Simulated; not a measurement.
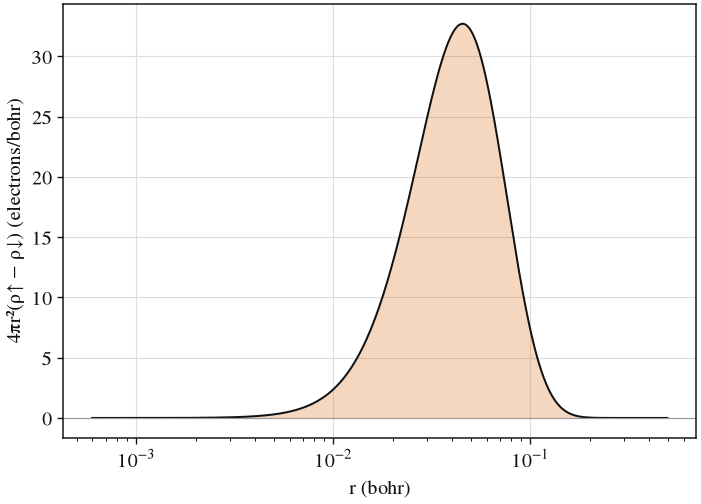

System: the polonium ion Po⁷⁶⁺, configuration [He] 2s2 2p4 (high spin). The calculation used the in-house radial solver at this level: scalar-relativistic Kohn-Sham, BLYP, spin-polarised, spherical densities, finite nucleus.

```
Z 84
configuration [He] 2s2 2p4 3s0 3p0
relativity scalar-relativistic
functional b88,lyp
spin polarised
nucleus finite rms 5.5628 fm
c 137.035999084
```

The plot shows the radial spin density.

**Describe it and give its main numbers.**

The curve integrates to 2 unpaired electrons, held by 2p (+2). Its largest value, 32.7 electrons/bohr, lies near r = 0.045 bohr. Regions of the opposite sign are negligible.

The run behind this took 0.08 s of wall time on one thread (processor not recorded).
